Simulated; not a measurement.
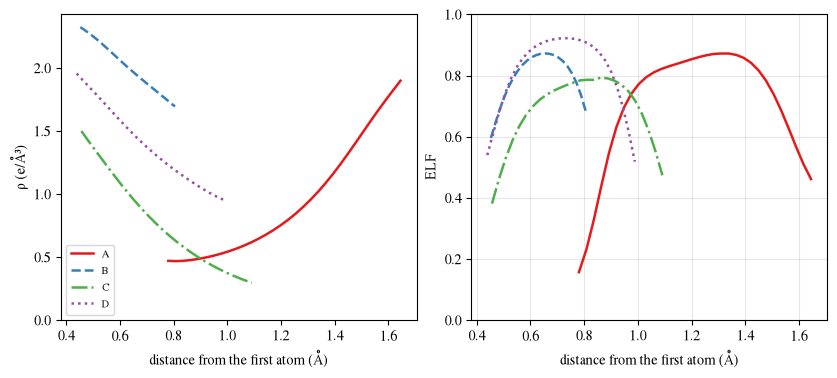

CH$_{3}$BClLiSi. Electron density and electron localisation function along straight lines between neighbouring atoms. The curves leave out the atomic cores.

Geometry: B3LYP/6-31G*.

The calculation used an electronic-structure code, isolated molecule in a Gaussian basis; Kohn-Sham density functional theory, functional PBE0.

```xyz
8

C    -1.8831    0.8452    0.2985
B    -2.9545    1.5489   -0.0985
Cl   -0.1606    0.0643    2.8182
Li   -2.0510    1.3329    2.2619
Si   -0.4568   -0.1309    0.6169
H    -3.8997    2.1772   -0.4093
H     0.8611    0.3299    0.1130
H    -0.5441   -1.6058    0.4738
```

### Which curve belongs to which contact (C–B, C–Li, C–Si and Si–Cl)? The first atom named is at distance zero.

Curve A: Si–Cl (2.23 Å): ρ is about 0.64 e/Å³ halfway, with its minimum of 0.47 e/Å³ about 0.8 Å from Si; the ELF peaks at about 0.85 between the atoms; a polar covalent bond. Curve B: C–B (1.34 Å): ρ at the midpoint is about 1.9 e/Å³; the ELF peaks at about 0.85 between the atoms: a covalent bond. Curve C: C–Li (2.03 Å): the density is about 0.36 e/Å³ at the midpoint; the ELF peaks at about 0.80 in the valence shell of C, 0.9 Å from its nucleus, and is about 0.65 at the midpoint. Curve D: C–Si (1.76 Å): ρ at the midpoint is about 1.1 e/Å³; the ELF peaks at about 0.90 between the atoms; localised, covalent bonding.

Time and hardware: the run behind this (8 atoms in its input) needed 24 s of wall time on one thread of AMD EPYC (Zen 3). Command: `dft run input.yaml --threads 1 --pin off --max-ram 2610MiB --events-out events.jsonl --progress --plain --runs-dir runs`. The host was shared, so the time is rough. The program was a development build.
